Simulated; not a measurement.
# CH9BSi: geometry relaxation (part 2 of 2)

Continued. System: CH9BSi. Method: RKS PBE0-D4/6-31G*. The input holds or restrains some coordinates. It belongs to a series of runs on one base structure; here: pulled along the bonds that form and break, towards end B.

Trajectory as extended XYZ, continued:
```
12
Properties=species:S:1:pos:R:3:forces:R:3 step=6 energy=-9724.85868
B    -0.0582   -0.4253   -0.3860   -0.0229   0.6101   1.0324
C     0.0041    0.1644    2.3112   -0.1133  -0.6414  -1.2771
H    -1.0679    0.0304    2.6094    0.3623   1.0948   1.0260
H     0.8095   -0.5276    2.7124    0.0584   1.0123   1.2227
H     0.3790    1.2094    2.3101   -0.3778  -1.1789  -0.1770
H     1.0019    0.0595   -0.6583    0.0205  -0.0499  -0.0858
H    -1.0574    0.1743   -0.6616   -0.0327   0.1087  -0.0123
Si   -0.2492   -2.2830    0.2723    0.0744  -0.5383   0.8452
H    -0.9179   -3.3117   -0.5785    0.0530  -0.0511  -0.1377
H     1.0451   -2.9025    0.7799   -0.3065   0.1325  -0.1584
H    -1.1195   -2.2740    1.5451    0.1337  -0.1874  -0.3301
H    -0.2669   -0.9088    2.5555    0.1508  -0.3115  -1.9480
12
Properties=species:S:1:pos:R:3:forces:R:3 step=7 energy=-9725.78346
B    -0.0704   -0.4383   -0.3914    0.0006   0.3208   0.6602
C    -0.0023    0.1569    2.2783   -0.4929  -1.1074   1.7833
H    -1.0490    0.1247    2.7567    1.2178   1.4421   0.7758
H     0.7911   -0.4457    2.8842   -0.3592   1.8300   1.0702
H     0.4006    1.2023    2.2851   -0.4174  -1.3943  -1.0583
H     0.9865    0.0388   -0.6729    0.1145   0.0017  -0.0248
H    -1.0530    0.1754   -0.6679   -0.1714   0.1800   0.0282
Si   -0.2636   -2.3062    0.2637    0.3581  -0.8793   0.1887
H    -0.8993   -3.3498   -0.6210    0.1226   0.2189  -0.0472
H     1.0459   -2.9293    0.7314   -0.3412   0.1999  -0.1163
H    -1.1171   -2.3151    1.4922   -0.2149  -0.2013   0.0733
H    -0.2670   -0.9086    2.4730    0.1834  -0.6112  -3.3331
12
Properties=species:S:1:pos:R:3:forces:R:3 step=8 energy=-9726.94226
B    -0.0784   -0.4635   -0.3972   -0.0007   0.4251   0.0301
C    -0.0227    0.1520    2.2973   -0.7484  -1.8666   5.0675
H    -1.0270    0.2233    2.9021    1.7546   1.0795  -0.3076
H     0.7727   -0.3396    3.0483   -0.9747   1.8938   0.0382
H     0.4157    1.1567    2.2165   -0.1801  -0.7605  -1.6246
H     0.9791    0.0223   -0.6728    0.0645   0.0030   0.0733
H    -1.0537    0.1721   -0.6603   -0.1231   0.1237   0.0920
Si   -0.2644   -2.3376    0.2198    0.3021  -0.9891   0.4933
H    -0.8996   -3.3713   -0.6655    0.1225   0.2083  -0.1537
H     1.0419   -2.9349    0.7113   -0.2699   0.1317  -0.1994
H    -1.1116   -2.3439    1.4478   -0.2609  -0.2086   0.0056
H    -0.2496   -0.9302    2.3641    0.3142  -0.0404  -3.5148
12
Properties=species:S:1:pos:R:3:forces:R:3 step=9 energy=-9728.36279
B    -0.0860   -0.4818   -0.3427   -0.0006   0.3610  -0.8572
C    -0.0315    0.1618    2.4011   -0.1389  -1.9955   5.3669
H    -1.0093    0.3316    3.0155    1.7636   0.5006  -0.8908
H     0.7668   -0.2302    3.2101   -1.3870   1.5709  -0.9025
H     0.4237    1.1092    2.0631   -0.4568  -1.0354  -1.2351
H     0.9690    0.0055   -0.6439    0.0152   0.0252   0.3088
H    -1.0546    0.1633   -0.6267   -0.0676   0.0786   0.2918
Si   -0.2619   -2.3938    0.1547    0.1778  -0.5520   1.1950
H    -0.9017   -3.3941   -0.7328    0.0331   0.0466  -0.3702
H     1.0382   -2.9485    0.6802   -0.1500  -0.0344  -0.2734
H    -1.1135   -2.3863    1.3956   -0.1493  -0.2654  -0.2076
H    -0.2368   -0.9317    2.2373    0.3605   1.2999  -2.4256
12
Properties=species:S:1:pos:R:3:forces:R:3 step=10 energy=-9729.34461
B    -0.0984   -0.5197   -0.2633    0.0320   0.5428  -1.2861
C    -0.0115    0.1742    2.5015    0.3450  -0.2128   2.5936
H    -0.9513    0.4629    3.0690    1.0225   0.1477  -0.8161
H     0.7533   -0.0850    3.3315   -0.8878   0.7690  -1.2354
H     0.4067    1.0394    1.8820   -0.7731  -1.6518   0.3463
H     0.9544   -0.0045   -0.5459   -0.0326  -0.0671   0.4027
H    -1.0556    0.1628   -0.5293   -0.0030  -0.0985   0.3938
Si   -0.2610   -2.4669    0.1099    0.0659  -0.2282   0.9992
H    -0.8897   -3.4169   -0.8434    0.0539   0.1240  -0.2870
H     1.0429   -3.0021    0.6077   -0.0183  -0.1740  -0.1876
H    -1.1327   -2.4730    1.3257   -0.1620  -0.3189  -0.0270
H    -0.2547   -0.8660    2.1660    0.3575   1.1679  -0.8962
12
Properties=species:S:1:pos:R:3:forces:R:3 step=11 energy=-9729.74756
B    -0.1015   -0.5639   -0.2027    0.0762   0.9900  -0.4495
C    -0.0091    0.2162    2.5136    0.2674   0.8951   0.9708
H    -0.9046    0.6218    3.0620    0.6995  -0.2462  -0.7342
H     0.7742    0.0373    3.3059   -0.5337   0.1824  -0.9394
H     0.3730    0.9819    1.7570   -0.5646  -1.1698   0.9261
H     0.9660   -0.0098   -0.3514   -0.2347  -0.2284   0.0453
H    -1.0699    0.1549   -0.3333    0.1904  -0.2986   0.0729
Si   -0.2580   -2.5171    0.1182   -0.0885  -0.6514   0.2857
H    -0.8498   -3.3668   -0.9732    0.1050   0.2746   0.0162
H     1.0510   -3.1208    0.5142   -0.0592  -0.0516  -0.0444
H    -1.1777   -2.6555    1.2919   -0.0031  -0.1661  -0.0300
H    -0.2911   -0.7730    2.1094    0.1452   0.4701  -0.1194
12
Properties=species:S:1:pos:R:3:forces:R:3 step=12 energy=-9729.85196
B    -0.1178   -0.6073   -0.1466    0.0742   0.7590  -0.3145
C     0.0092    0.2884    2.5183    0.1201   0.6675   0.4705
H    -0.8921    0.6469    3.0656    0.4465  -0.1638  -0.5207
H     0.7697    0.0230    3.2897   -0.3200   0.1243  -0.7005
H     0.3951    1.0987    1.8388   -0.3602  -0.8416   0.6819
H     0.9563   -0.0816   -0.3028   -0.2101  -0.0212   0.0174
H    -1.1058    0.0750   -0.2788    0.2031  -0.1086   0.0414
Si   -0.2637   -2.5606    0.1348   -0.0609  -0.5616   0.2222
H    -0.8201   -3.2899   -1.0498    0.0265   0.0985   0.0217
H     1.0451   -3.1806    0.4929   -0.0251  -0.0857  -0.0098
H    -1.2004   -2.7746    1.2809   -0.0150  -0.1662  -0.0293
H    -0.2729   -0.6321    1.9686    0.1209   0.2994   0.1197
12
Properties=species:S:1:pos:R:3:forces:R:3 step=13 energy=-9729.92159
B    -0.1160   -0.6222   -0.1055   -0.0654   0.5342   0.0015
C     0.0235    0.3375    2.5217    0.0001  -0.0098   0.0210
H    -0.8818    0.6674    3.0375    0.0229  -0.0047  -0.0365
H     0.7899    0.0477    3.2453   -0.0044   0.0270  -0.0414
H     0.3987    1.1354    1.8762   -0.0179  -0.0440   0.0514
H     0.9164   -0.0674   -0.3206    0.1493   0.0056  -0.0232
H    -1.1092    0.0274   -0.2352   -0.1136   0.0676  -0.0013
Si   -0.2677   -2.5685    0.1880    0.0125  -0.7644   0.0634
H    -0.7612   -3.1672   -1.0868   -0.0181  -0.0192  -0.1183
H     1.0079   -3.2641    0.5236    0.0373   0.0135   0.0218
H    -1.2627   -2.9577    1.2316   -0.0207   0.0838   0.0218
H    -0.2354   -0.5632    1.9356    0.0180   0.1105   0.0398
12
Properties=species:S:1:pos:R:3:forces:R:3 step=14 energy=-9729.92810
B    -0.1504   -0.6333   -0.0937    0.0278   0.7148  -0.1484
C     0.0442    0.3466    2.5217    0.0084   0.0208  -0.0300
H    -0.8766    0.6405    3.0282   -0.0205  -0.0086  -0.0116
H     0.7908    0.0125    3.2440    0.0266  -0.0100   0.0039
H     0.4339    1.1790    1.9360    0.0127   0.0341   0.0061
H     0.8811   -0.0778   -0.3470    0.0069  -0.0363   0.0373
H    -1.1507    0.0182   -0.2162    0.0026  -0.0299   0.0346
Si   -0.2714   -2.5805    0.1934   -0.0591  -0.7102   0.0830
H    -0.7001   -3.1827   -1.1071   -0.0054  -0.0087  -0.0469
H     1.0017   -3.2526    0.5859    0.0088   0.0199   0.0186
H    -1.3098   -2.9533    1.2006    0.0018  -0.0015   0.0021
H    -0.1903   -0.5115    1.8658   -0.0107   0.0157   0.0513
```

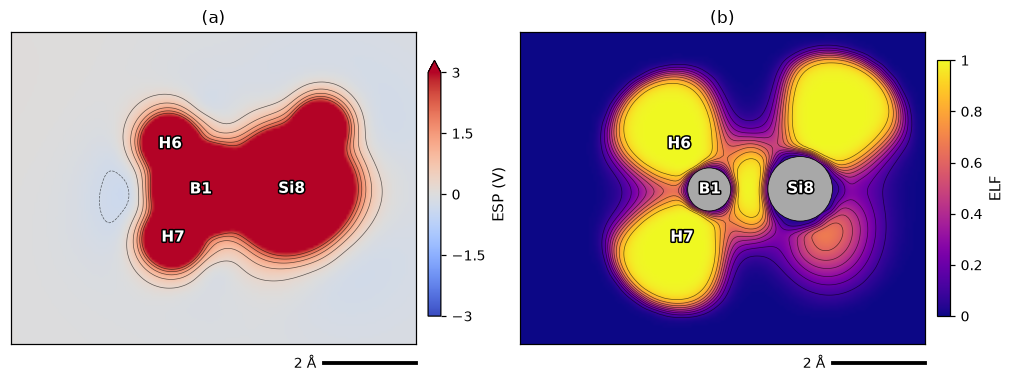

*(a) molecular electrostatic potential; (b) ELF on the plane of atoms H7, B1 and Si8. Grey discs, where drawn, cover atomic cores.*

The section cuts through B, H and Si sites. Si–B (1.97 Å): the ELF peaks at about 1 between the atoms (a covalent bond).

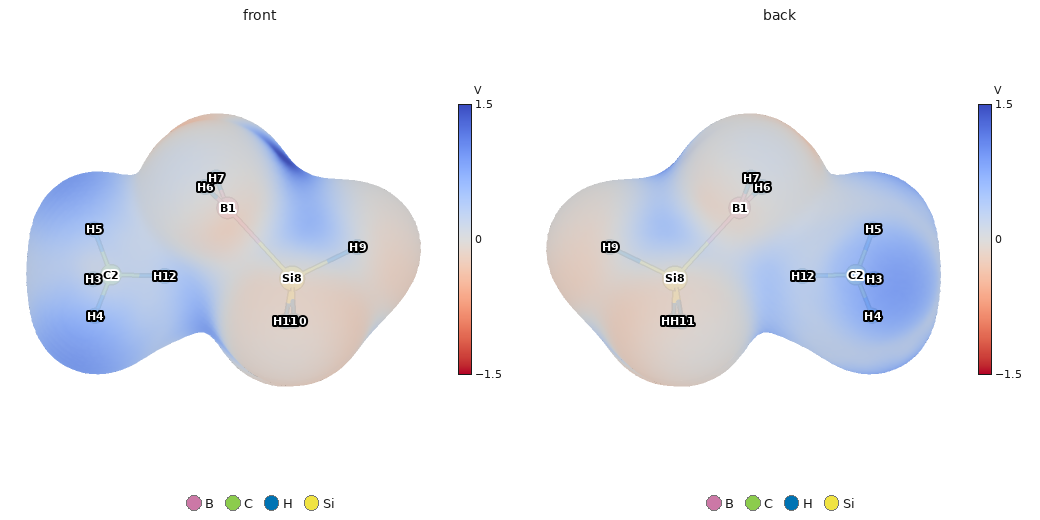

*The electrostatic potential painted on the density surface at 0.002 e/bohr³, seen face on and from behind; the colour scale runs from red (negative) to blue (positive).*

A positive charge is drawn to the negative regions and a negative charge to the positive ones.

This output came from the following input.

Input file:
```yaml
crystal:
  periodic: [false, false, false]
  atoms:
    - { symbol: B, position_ang: [0.0, 0.0, 0.0] }
    - { symbol: C, position_ang: [0.0, 0.0, 1.95] }
    - { symbol: H, position_ang: [-0.9996, -0.3092, 2.3205] }
    - { symbol: H, position_ang: [0.7676, -0.7111, 2.3205] }
    - { symbol: H, position_ang: [0.232, 1.0203, 2.3205] }
    - { symbol: H, position_ang: [1.0305, 0.0, -0.595] }
    - { symbol: H, position_ang: [-1.0305, 0.0, -0.595] }
    - { symbol: Si, position_ang: [-0.2882, -2.1157, 0.7095] }
    - { symbol: H, position_ang: [-0.8713, -2.9147, -0.3644] }
    - { symbol: H, position_ang: [1.0024, -2.6819, 1.0906] }
    - { symbol: H, position_ang: [-1.1828, -2.1252, 1.8632] }
    - { symbol: H, position_ang: [-0.1576, -1.1573, 1.7911] }
basis:
  gaussian: { orbitals: "6-31G*" }
hamiltonian:
  xc: pbe0
  dispersion: d4
relax:
  f_tol: 0.15
  max_steps: 25
  restrain:
    - { distance: [0, 7], at: 1.95, k: 30.0 }
    - { distance: [11, 1], at: 1.11, k: 30.0 }
    - { distance: [0, 1], at: 2.8, k: 30.0 }
    - { distance: [11, 7], at: 2.66, k: 30.0 }
output:
  orbitals: {}
```

Launch command:
```bash
dft run input.yaml --threads 1 --pin off --max-ram 2048MiB --backend cpu --events-out ev --progress --plain --runs-dir out
```

Results in brief:

```csv
quantity,value
outcome,converged under the restraints of the input
total energy,−9729.9281 eV
mean-field energy,−9729.7791 eV
"largest force (length of the vector) at the end, held atoms and coordinates included",0.731 eV/Å
hardware,"1 thread of AMD EPYC (Zen 3), 24 GiB of memory available, shared host"
wall time,34 s
peak memory,0.16 GiB
```
